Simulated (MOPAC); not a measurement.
# C3H9GeP (SMILES [PH2][GeH]1[CH2]C[CH2]1), step by step

Wanted: a structure relaxation (singlet C3H9GeP, PM6-D3H4), then vibrational wavenumbers (singlet C3H9GeP, PM6-D3H4), then the charge distribution (singlet C3H9GeP, PM6-D3H4), then a single-point energy (triplet C3H9GeP, PM6-D3H4), then a geometry optimisation (triplet C3H9GeP, PM6-D3H4) of C3H9GeP. 

The calculation is run with MOPAC 23.2.5.

4 further runs of the same task are left out: 4 set aside as unsound or not needed.

### Step 1. The structure to begin with

C3H9GeP has 14 atoms, charge 0, and is taken as a singlet. As SMILES, `[PH2][GeH]1[CH2]C[CH2]1`. All atoms were displaced at random from a relaxed shape. The run starts from this shape.

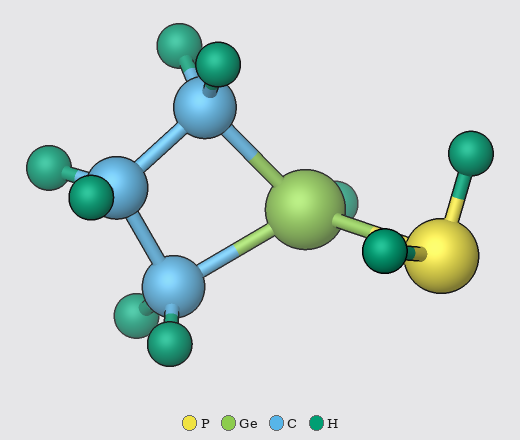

Viewed from a chosen angle; phosphorus yellow, germanium green, carbon blue, hydrogen teal.

### Step 2. A structure relaxation at PM6-D3H4 (COSMO acetonitrile) (run 1)

input.mop reads:

```
GRADIENTS GNORM=0.01 EPS=35.7 CYCLES=300 PM6-D3H4 AUX(PRECISION=6) T=10M THREADS=1
C3H9GeP charge 0

P     0.000000  0    0.000000  0    0.000000  0   0   0   0
Ge    2.267546  1    0.000000  0    0.000000  0   1   0   0
C     2.013076  1  117.780090  1    0.000000  0   2   1   0
C     1.571495  1   91.808050  1  116.931750  1   3   2   1
C     1.570839  1   99.784290  1    2.828840  1   4   3   2
H     1.404447  1   92.032460  1  -51.600790  1   1   2   5
H     1.349359  1   89.804020  1  -91.648690  1   1   6   2
H     1.506166  1  115.092710  1  109.482890  1   2   5   4
H     1.045384  1  110.413420  1  124.898610  1   3   4   5
H     1.152353  1  109.488150  1 -120.909230  1   3   9   4
H     1.038063  1  114.623450  1  114.616310  1   4   5   2
H     1.125417  1  108.637080  1  123.496250  1   4  11   3
H     1.174440  1  108.647780  1 -124.842840  1   5   4  11
H     1.096803  1  105.319620  1 -119.599210  1   5  13   4
```

Command:

```sh
$ mopac input.mop
```

input.out:

```text
MOPAC v23.2.5
PM6-D3H4 CALCULATION RESULTS
[...]
 *  GNORM      - EXIT WHEN GRADIENT NORM DROPS BELOW 0.010
[...]
           Empirical Formula: C3 H9 P Ge  =    14 atoms
      MOLECULAR POINT GROUP   :   C1
[...]
 CYCLE:     1 TIME:   0.023 TIME LEFT: 10.00M  GRAD.:   140.720 HEAT: -19.32347
[...]
 CYCLE:    33 TIME:   0.008 TIME LEFT:  9.99M  GRAD.:     0.098 HEAT: -40.83276
[...]
     SCF FIELD WAS ACHIEVED
[...]
          FINAL HEAT OF FORMATION =        -40.83276 KCAL/MOL =    -170.84427 KJ/MOL
          VAN DER WAALS AREA      =        146.05 SQUARE ANGSTROMS
          DIELECTRIC ENERGY       =         -0.25051 EV
          COSMO AREA              =        146.05 SQUARE ANGSTROMS
          COSMO VOLUME            =        143.18 CUBIC ANGSTROMS
          GRADIENT NORM           =          0.09752          =       0.02606 PER ATOM
          IONIZATION POTENTIAL    =          9.326242 EV
          HOMO LUMO ENERGIES (EV) =         -9.326  0.671
          NO. OF FILLED LEVELS    =         15
          MOLECULAR WEIGHT        =        148.6679         POINT GROUP:  C1
[...]
                             CARTESIAN COORDINATES
   1    P        0.000000000     0.000000000     0.000000000
   2   Ge        2.290418358     0.000000000     0.000000000
   3    C        3.030387534     1.832326617     0.000000000
   4    C        3.524166531     1.651336961     1.450901642
   5    C        3.113837775     0.202110153     1.784730875
   6    H       -0.324539153    -1.376168568     0.348635625
   7    H       -0.330521992     0.700217429     1.232933604
   8    H        2.882404416    -1.009028584    -0.949005003
   9    H        2.287609054     2.641212282    -0.111723053
  10    H        3.850025894     1.971443086    -0.728051007
  11    H        3.029753395     2.376250805     2.136528897
  12    H        4.625997003     1.789810453     1.525693538
  13    H        3.973864306    -0.470914389     1.950948354
[...]
              NET ATOMIC CHARGES AND DIPOLE CONTRIBUTIONS
  ATOM NO.   TYPE          CHARGE      No. of ELECS.   s-Pop       p-Pop       d-Pop
    1          P          -0.132602        5.1326     1.60666     3.51242     0.01353
    2         Ge          -0.095508        4.0955     1.22650     2.86900
    3          C          -0.356140        4.3561     1.10362     3.25252
    4          C          -0.219701        4.2197     1.08514     3.13456
    5          C          -0.368589        4.3686     1.10483     3.26376
    6          H           0.075172        0.9248     0.92483
    7          H           0.076386        0.9236     0.92361
    8          H           0.129830        0.8702     0.87017
    9          H           0.153522        0.8465     0.84648
   10          H           0.154571        0.8454     0.84543
   11          H           0.137253        0.8627     0.86275
   12          H           0.135749        0.8643     0.86425
[...]
 DIPOLE           X         Y         Z       TOTAL
 POINT-CHG.     0.400    -0.211     0.492     0.668
 HYBRID         0.676    -0.576     1.533     1.771
 SUM            1.076    -0.787     2.024     2.424
[...]
 * JOB ENDED NORMALLY *
[...]
```

Wall time 0.44 s (1 thread of Arm Neoverse N1, shared host).

Step by step:

| step | energy from the first frame kept (eV) |
| --- | --- |
| 0 | 0.0000 |
| 2 | -0.6767 |
| 4 | -0.8751 |
| 6 | -0.9178 |
| 8 | -0.9217 |
| 10 | -0.9228 |
| 12 | -0.9271 |
| 14 | -0.9282 |
| 16 | -0.9290 |
| 18 | -0.9293 |
| 20 | -0.9337 |
| 22 | -0.9331 |
| 24 | -0.9328 |
| 26 | -0.9328 |
| 28 | -0.9329 |
| 30 | -0.9328 |
| 32 | -0.9327 |

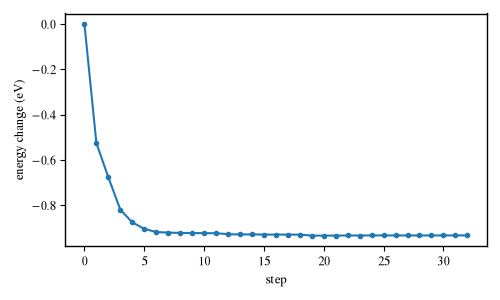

Energy along the run.

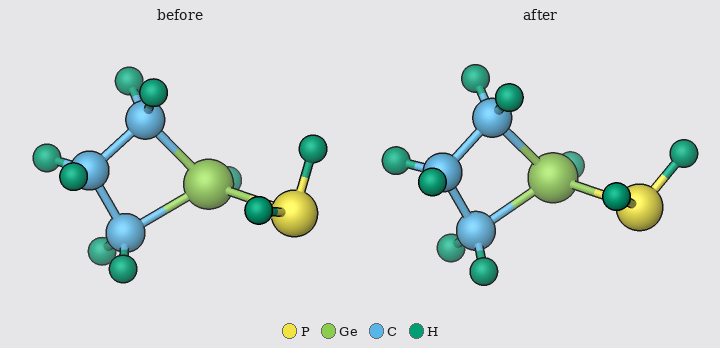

Before and after, at one scale.

After the run. Bond lengths: P1–Ge2 2.290 Å, Ge2–C3 1.976 Å, C3–C4 1.543 Å, Ge2–C5 1.976 Å, C4–C5 1.543 Å, P1–H6 1.456 Å, P1–H7 1.456 Å, Ge2–H8 1.506 Å, C3–H9 1.104 Å, C3–H10 1.105 Å, C4–H11 1.114 Å, C4–H12 1.113 Å, C5–H13 1.105 Å, C5–H14 1.104 Å. Some angles: P1–Ge2–C3 112.0°, P1–Ge2–C5 114.6°, C3–Ge2–C5 75.5°, Ge2–C3–C4 90.6°, C3–C4–C5 103.2°, Ge2–C5–C4 90.7°, P1–Ge2–H8 113.1°, C3–Ge2–H8 118.3°, C5–Ge2–H8 118.3°, Ge2–P1–H6 102.9°.

### Step 3. Vibrational wavenumbers at PM6-D3H4 (COSMO acetonitrile) (run 2)

c3h9gep.mop reads:

```
pm6-d3h4 force thermo(298,598,100) isotope eps=35.7 aux(precision=9) threads=1
C3H9GeP frequencies

P 0.000000 1 0.000000 1 0.000000 1
Ge 2.290418 1 0.000000 1 0.000000 1
C 3.030388 1 1.832327 1 0.000000 1
C 3.524167 1 1.651337 1 1.450902 1
C 3.113838 1 0.202110 1 1.784731 1
H -0.324539 1 -1.376169 1 0.348636 1
H -0.330522 1 0.700217 1 1.232934 1
H 2.882404 1 -1.009029 1 -0.949005 1
H 2.287609 1 2.641212 1 -0.111723 1
H 3.850026 1 1.971443 1 -0.728051 1
H 3.029753 1 2.376251 1 2.136529 1
H 4.625997 1 1.789810 1 1.525694 1
H 3.973864 1 -0.470914 1 1.950948 1
H 2.410243 1 0.129672 1 2.632610 1
```

Command:

```sh
$ mopac c3h9gep.mop
```

c3h9gep.out:

```text
MOPAC v23.2.5
PM6-D3H4 CALCULATION RESULTS
[...]
           Empirical Formula: C3 H9 P Ge  =    14 atoms
      MOLECULAR POINT GROUP   :   C1
[...]
 DIPOLE           X         Y         Z       TOTAL
 POINT-CHG.     0.400    -0.211     0.492     0.668
 HYBRID         0.676    -0.576     1.533     1.771
 SUM            1.076    -0.787     2.024     2.424
          GRADIENT NORM =   0.20953
[...]
          ZERO POINT ENERGY      66.005 KCAL/MOL
[...]
 FREQUENCY            70.97         P  1 -- H  7         +38.0% (701.4%)      0.0%
[...]
 FREQUENCY            81.20         C  3 -- C  4         +17.6% (666.4%)      0.0%
[...]
 FREQUENCY          2750.47         P  1 -- H  7         +53.9% ( 72.9%)     98.9%
[...]
 FREQUENCY          2777.72         C  4 -- H 12         +45.5% ( 65.7%)     97.8%
[...]
 FREQUENCY          2781.87         C  5 -- H 14         +29.5% ( 52.7%)     98.2%
[...]
 FREQUENCY          2784.88         C  3 -- H  9         +27.1% ( 50.5%)     98.1%
[...]
   TEMP. (K)   PARTITION FUNCTION   H.O.F.    ENTHALPY  HEAT CAPACITY ENTROPY
                                   KCAL/MOL   CAL/MOLE    CAL/K/MOL  CAL/K/MOL
 298.00  VIB.     0.6481D+02                  2848.9964    20.3641    17.8501
         ROT.     0.2417D+06                   888.2803     2.9808    27.6132
         INT.     0.1567D+08                  3737.2767    23.3449    45.4633
         TRA.     0.1752D+28                  1480.4672     4.9680    40.8978
         TOT.                      -40.833    5217.7439    28.3129    86.3611
 298.00  VIB.     0.6481D+02                  2848.9964    20.3641    17.8501
         ROT.     0.2417D+06                   888.2803     2.9808    27.6132
[...]
           FORCE CONSTANT IN CARTESIAN COORDINATES (Millidynes/A)
    ATOM   CHEMICAL       X               Y               Z
   NUMBER   SYMBOL  FORCE CONSTANT  FORCE CONSTANT  FORCE CONSTANT
      1       P        5.146643        5.185539        4.025360
      2      Ge        5.957332        4.108035        3.772955
      3       C        5.646350        5.289260        6.374700
      4       C        6.679643        6.774341        6.691962
      5       C        5.621454        6.155421        5.512974
      6       H        0.550622        3.923077        0.495838
      7       H        0.562721        1.328086        3.090762
      8       H        0.703023        1.532075        1.379557
      9       H        2.235779        2.453784        0.744748
     10       H        2.536042        0.645021        2.212052
[...]
 * JOB ENDED NORMALLY *
[...]
```

Run time: 1 s. Hardware: 1 thread of Arm Neoverse N1, shared host.

### Step 4. Energy and one-electron properties at PM6-D3H4 (COSMO acetonitrile) (run 3)

input.mop reads:

```
PM6-D3H4 BONDS EPS=35.7 DISP DENSITY 1SCF THREADS=1 AUX(PRECISION=6)
properties of C3H9GeP

P      0.000000 1     0.000000 1     0.000000 1
Ge     2.290418 1     0.000000 1     0.000000 1
C      3.030388 1     1.832327 1     0.000000 1
C      3.524167 1     1.651337 1     1.450902 1
C      3.113838 1     0.202110 1     1.784731 1
H     -0.324539 1    -1.376169 1     0.348636 1
H     -0.330522 1     0.700217 1     1.232934 1
H      2.882404 1    -1.009029 1    -0.949005 1
H      2.287609 1     2.641212 1    -0.111723 1
H      3.850026 1     1.971443 1    -0.728051 1
H      3.029753 1     2.376251 1     2.136529 1
H      4.625997 1     1.789810 1     1.525694 1
H      3.973864 1    -0.470914 1     1.950948 1
H      2.410243 1     0.129672 1     2.632610 1
```

Command:

```sh
$ mopac input.mop
```

input.out (excerpt; [...] marks lines left out):

```text
MOPAC v23.2.5
PM6-D3H4 CALCULATION RESULTS
[...]
           Empirical Formula: C3 H9 P Ge  =    14 atoms
      MOLECULAR POINT GROUP   :   C1
[...]
     SCF FIELD WAS ACHIEVED
[...]
                              SUM =        -40.83276 KCAL/MOL = FINAL HEAT OF FORMATION
          VAN DER WAALS AREA      =        146.05 SQUARE ANGSTROMS
          TOTAL ENERGY            =       -714.84852 EV
          ELECTRONIC ENERGY       =       -885.37680 EV
          CORE-CORE REPULSION     =        170.52828 EV
          DIELECTRIC ENERGY       =         -0.25051 EV
          COSMO AREA              =        146.05 SQUARE ANGSTROMS
          COSMO VOLUME            =        143.18 CUBIC ANGSTROMS
          IONIZATION POTENTIAL    =          9.326218 EV
          HOMO LUMO ENERGIES (EV) =         -9.326  0.671
          NO. OF FILLED LEVELS    =         15
[...]
                             CARTESIAN COORDINATES
   1    P        0.000000000     0.000000000     0.000000000
   2   Ge        2.290418000     0.000000000     0.000000000
[...]
              NET ATOMIC CHARGES AND DIPOLE CONTRIBUTIONS
  ATOM NO.   TYPE          CHARGE      No. of ELECS.   s-Pop       p-Pop       d-Pop
    1          P          -0.132630        5.1326     1.60663     3.51247     0.01353
    2         Ge          -0.095421        4.0954     1.22649     2.86893
    3          C          -0.356253        4.3563     1.10361     3.25264
    4          C          -0.219613        4.2196     1.08514     3.13448
    5          C          -0.368678        4.3687     1.10483     3.26385
    6          H           0.075173        0.9248     0.92483
    7          H           0.076388        0.9236     0.92361
    8          H           0.129813        0.8702     0.87019
    9          H           0.153539        0.8465     0.84646
   10          H           0.154593        0.8454     0.84541
   11          H           0.137242        0.8628     0.86276
   12          H           0.135738        0.8643     0.86426
[...]
 DIPOLE           X         Y         Z       TOTAL
 POINT-CHG.     0.400    -0.211     0.492     0.668
 HYBRID         0.676    -0.576     1.533     1.771
 SUM            1.076    -0.787     2.024     2.424
[...]
 * JOB ENDED NORMALLY *
[...]
```

It took 0.06 s on 1 thread of Arm Neoverse N1, shared host.

Atomic charges (e):

| atom | program's own |
| --- | --- |
| P1 | -0.133 |
| Ge2 | -0.095 |
| C3 | -0.356 |
| C4 | -0.220 |
| C5 | -0.369 |
| H6 | +0.075 |
| H7 | +0.076 |
| H8 | +0.130 |
| H9 | +0.154 |
| H10 | +0.155 |
| H11 | +0.137 |
| H12 | +0.136 |
| H13 | +0.154 |
| H14 | +0.156 |

### Step 5. The triplet: the energy at PM6-D3H4 (COSMO acetonitrile) (run 4)

run.mop reads:

```
TRIPLET UHF 1SCF EPS=35.7 DISP PM6-D3H4 AUX(PRECISION=6) T=10M THREADS=1
energy of C3H9GeP

P      0.000000 +1     0.000000 +1     0.000000 +1
Ge     2.290418 +1     0.000000 +1     0.000000 +1
C      3.030388 +1     1.832327 +1     0.000000 +1
C      3.524167 +1     1.651337 +1     1.450902 +1
C      3.113838 +1     0.202110 +1     1.784731 +1
H     -0.324539 +1    -1.376169 +1     0.348636 +1
H     -0.330522 +1     0.700217 +1     1.232934 +1
H      2.882404 +1    -1.009029 +1    -0.949005 +1
H      2.287609 +1     2.641212 +1    -0.111723 +1
H      3.850026 +1     1.971443 +1    -0.728051 +1
H      3.029753 +1     2.376251 +1     2.136529 +1
H      4.625997 +1     1.789810 +1     1.525694 +1
H      3.973864 +1    -0.470914 +1     1.950948 +1
H      2.410243 +1     0.129672 +1     2.632610 +1
```

Command:

```sh
$ mopac run.mop
```

run.out (excerpt; [...] marks lines left out):

```text
MOPAC v23.2.5
PM6-D3H4 CALCULATION RESULTS
[...]
           Empirical Formula: C3 H9 P Ge  =    14 atoms
      MOLECULAR POINT GROUP   :   C1
[...]
     SCF FIELD WAS ACHIEVED
[...]
                              SUM =         45.08706 KCAL/MOL = FINAL HEAT OF FORMATION
          VAN DER WAALS AREA      =        146.05 SQUARE ANGSTROMS
          TOTAL ENERGY            =       -711.12268 EV
          ELECTRONIC ENERGY       =       -881.65096 EV
          CORE-CORE REPULSION     =        170.52828 EV
          DIELECTRIC ENERGY       =         -0.22963 EV
          COSMO AREA              =        146.05 SQUARE ANGSTROMS
          COSMO VOLUME            =        143.18 CUBIC ANGSTROMS
          IONIZATION POTENTIAL    =          6.036928 EV
          ALPHA SOMO LUMO (EV)    =         -6.037  1.054
          BETA  SOMO LUMO (EV)    =         -9.682 -3.191
[...]
                             CARTESIAN COORDINATES
   1    P        0.000000000     0.000000000     0.000000000
   2   Ge        2.290418000     0.000000000     0.000000000
[...]
              NET ATOMIC CHARGES AND DIPOLE CONTRIBUTIONS
  ATOM NO.   TYPE          CHARGE      No. of ELECS.   s-Pop       p-Pop       d-Pop
    1          P          -0.012165        5.0122     1.59412     3.40423     0.01382
    2         Ge          -0.357247        4.3572     1.25647     3.10078
    3          C          -0.295651        4.2957     1.10419     3.19146
    4          C          -0.250086        4.2501     1.09037     3.15971
    5          C          -0.308064        4.3081     1.16732     3.14075
    6          H           0.080821        0.9192     0.91918
    7          H           0.085608        0.9144     0.91439
    8          H           0.154965        0.8450     0.84503
    9          H           0.155352        0.8446     0.84465
   10          H           0.154264        0.8457     0.84574
   11          H           0.143564        0.8564     0.85644
   12          H           0.143151        0.8568     0.85685
[...]
 DIPOLE           X         Y         Z       TOTAL
 POINT-CHG.    -0.662     0.163     0.808     1.057
 HYBRID         0.652    -0.162     1.319     1.480
 SUM           -0.010     0.001     2.127     2.127
[...]
                    (S**2)  =    2.006751
[...]
 * JOB ENDED NORMALLY *
[...]
```

Wall time 0.06 s (1 thread of Arm Neoverse N1, shared host).

### Step 6. The triplet: a geometry optimisation at PM6-D3H4 (COSMO acetonitrile) (run 5)

input.mop reads:

```
PM6-D3H4 EPS=35.7 EF GNORM=0.01 UHF CYCLES=200 TRIPLET CHARGE=0 AUX(PRECISION=9) THREADS=1
optimise of C3H9GeP

P 0.000000 1 0.000000 1 0.000000 1
Ge 2.290418 1 0.000000 1 0.000000 1
C 3.030388 1 1.832327 1 0.000000 1
C 3.524167 1 1.651337 1 1.450902 1
C 3.113838 1 0.202110 1 1.784731 1
H -0.324539 1 -1.376169 1 0.348636 1
H -0.330522 1 0.700217 1 1.232934 1
H 2.882404 1 -1.009029 1 -0.949005 1
H 2.287609 1 2.641212 1 -0.111723 1
H 3.850026 1 1.971443 1 -0.728051 1
H 3.029753 1 2.376251 1 2.136529 1
H 4.625997 1 1.789810 1 1.525694 1
H 3.973864 1 -0.470914 1 1.950948 1
H 2.410243 1 0.129672 1 2.632610 1
```

Command:

```sh
$ mopac input.mop
```

input.out (excerpt; [...] marks lines left out):

```text
MOPAC v23.2.5
PM6-D3H4 CALCULATION RESULTS
[...]
 *  GNORM      - EXIT WHEN GRADIENT NORM DROPS BELOW 0.010
[...]
           Empirical Formula: C3 H9 P Ge  =    14 atoms
      MOLECULAR POINT GROUP   :   C1
[...]
 CYCLE:     1 TIME:   0.039 TIME LEFT:  2.00D  GRAD.:   203.743 HEAT:  45.08716
[...]
 CYCLE:   147 TIME:   0.047 TIME LEFT:  2.00D  GRAD.:     0.095 HEAT: -7.603924
[...]
     SCF FIELD WAS ACHIEVED
[...]
          FINAL HEAT OF FORMATION =         -7.60703 KCAL/MOL =     -31.82783 KJ/MOL
          VAN DER WAALS AREA      =        149.40 SQUARE ANGSTROMS
          DIELECTRIC ENERGY       =         -0.24896 EV
          COSMO AREA              =        149.40 SQUARE ANGSTROMS
          COSMO VOLUME            =        149.33 CUBIC ANGSTROMS
          GRADIENT NORM           =          0.65443          =       0.17490 PER ATOM
          IONIZATION POTENTIAL    =          7.621144 EV
          ALPHA SOMO LUMO (EV)    =         -7.621  1.141
          BETA  SOMO LUMO (EV)    =         -9.845 -1.848
          NO. OF ALPHA ELECTRONS  =         16
          NO. OF BETA  ELECTRONS  =         14
          MOLECULAR WEIGHT        =        148.6679         POINT GROUP:  C1
[...]
                             CARTESIAN COORDINATES
   1    P        0.160670680    -0.124715930     0.459446290
[...]
              NET ATOMIC CHARGES AND DIPOLE CONTRIBUTIONS
  ATOM NO.   TYPE          CHARGE      No. of ELECS.   s-Pop       p-Pop       d-Pop
    1          P          -0.058276        5.0583     1.58537     3.45918     0.01372
    2         Ge          -0.347921        4.3479     1.26844     3.07948
    3          C          -0.293145        4.2931     1.08947     3.20368
    4          C          -0.236768        4.2368     1.07632     3.16045
    5          C          -0.341196        4.3412     1.15294     3.18826
    6          H           0.085879        0.9141     0.91412
    7          H           0.087098        0.9129     0.91290
    8          H           0.162879        0.8371     0.83712
    9          H           0.165890        0.8341     0.83411
   10          H           0.169310        0.8307     0.83069
   11          H           0.152309        0.8477     0.84769
   12          H           0.160785        0.8392     0.83922
[...]
                    (S**2)  =    2.006822
[...]
 * JOB ENDED NORMALLY *
[...]
```

Wall time 2.4 s (1 thread of Arm Neoverse N1, shared host).

Steps, from the record of the run:

| step | energy from the first frame kept (eV) | largest force (eV/Å) |
| --- | --- | --- |
| 0 | 0.0000 | 6.3945 |
| 6 | -1.9588 | 1.5364 |
| 12 | -2.1074 | 0.1642 |
| 18 | -2.1216 | 0.0399 |
| 24 | -2.1246 | 0.0428 |
| 30 | -2.1281 | 0.0574 |
| 36 | -2.1381 | 0.1436 |
| 42 | -2.1786 | 0.1790 |
| 48 | -2.2508 | 0.1207 |
| 54 | -2.2665 | 0.1102 |
| 60 | -2.2727 | 0.0530 |
| 66 | -2.2736 | 0.0237 |
| 72 | -2.2766 | 0.0439 |
| 78 | -2.2773 | 0.0202 |
| 84 | -2.2827 | 0.0244 |
| 90 | -2.2833 | 0.0173 |
| 96 | -2.2835 | 0.0087 |
| 102 | -2.2838 | 0.0106 |
| 108 | -2.2846 | 0.0047 |
| 114 | -2.2846 | 0.0027 |
| 120 | -2.2846 | 0.0028 |
| 126 | -2.2846 | 0.0029 |
| 132 | -2.2846 | 0.0027 |
| 138 | -2.2848 | 0.0027 |
| 144 | -2.2849 | 0.0024 |
| 146 | -2.2849 | 0.0022 |

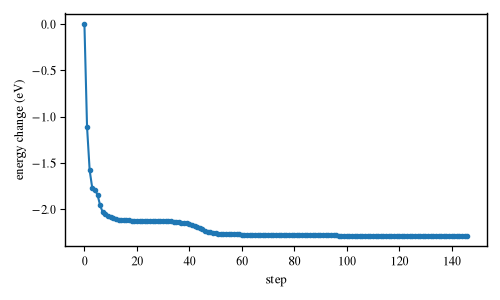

Energy along the run.

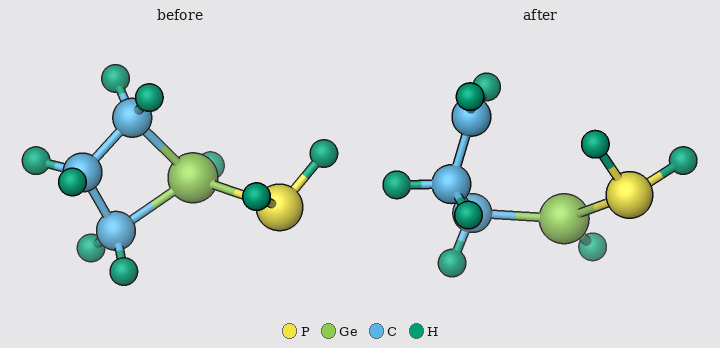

Before and after, at one scale.

After the run. Bond lengths: P1–Ge2 2.262 Å, Ge2–C3 1.924 Å, C3–C4 1.528 Å, C4–C5 1.473 Å, P1–H6 1.457 Å, P1–H7 1.456 Å, Ge2–H8 1.495 Å, C3–H9 1.121 Å, C3–H10 1.121 Å, C4–H11 1.122 Å, C4–H12 1.132 Å, C5–H13 1.075 Å, C5–H14 1.076 Å. Some angles: P1–Ge2–C3 118.5°, Ge2–C3–C4 114.8°, C3–C4–C5 114.9°, P1–Ge2–H8 119.3°, C3–Ge2–H8 121.7°, Ge2–P1–H6 103.9°, Ge2–P1–H7 104.3°, Ge2–C3–H9 107.6°, Ge2–C3–H10 107.1°, C4–C3–H9 109.2°. A long bond or contact: Ge2–C5 3.379 Å.

### Step 7. Results

| quantity | value |
| --- | --- |
| run 1, PM6-D3H4: dipole moment | 2.42 D |
| run 1, PM6-D3H4: HOMO energy | -9.33 eV |
| run 1, PM6-D3H4: LUMO energy | 0.67 eV |
| run 1, PM6-D3H4: HOMO–LUMO gap | 10.00 eV |
| run 1, PM6-D3H4: heat of formation | -40.8 kcal/mol |
| run 2, PM6-D3H4: lowest harmonic wavenumber | 71 cm⁻¹ |
| run 2, PM6-D3H4: highest harmonic wavenumber | 2785 cm⁻¹ |
| run 2, PM6-D3H4: zero-point energy | 276.2 kJ/mol |
| run 3, PM6-D3H4: total energy | -26.27020 Eh |
| run 3, PM6-D3H4: dispersion energy | -5.51 kJ/mol |
| triplet, run 4: total energy | -26.13328 Eh |
| triplet, run 4: dipole moment | 2.13 D |
| triplet, run 4: HOMO energy (over α and β) | -6.04 eV |
| triplet, run 4: LUMO energy (over α and β) | -3.19 eV |
| triplet, run 4: dispersion energy | -5.51 kJ/mol |
| triplet, run 4: heat of formation | 45.1 kcal/mol |
| triplet, run 4: ⟨S²⟩ | 2.007 |
| triplet, run 5: dipole moment | 1.89 D |
| triplet, run 5: HOMO energy (over α and β) | -7.62 eV |
| triplet, run 5: LUMO energy (over α and β) | -1.85 eV |
| triplet, run 5: heat of formation | -7.6 kcal/mol |
| triplet, run 5: ⟨S²⟩ | 2.007 |
| vertical energy of the triplet above the singlet | 3.726 eV |

At this shape the triplet lies 3.73 eV (86 kcal/mol) above the singlet. The optimisation (run 1, PM6-D3H4) took 32 steps and changed the energy by -0.933 eV. All 36 modes (run 2, PM6-D3H4) are real, so the shape is a minimum at this level. The optimisation (triplet, run 5) stopped short of its gradient threshold. The optimisation (triplet, run 5) took 146 steps and changed the energy by -2.285 eV. Bonds broke or formed on the way.
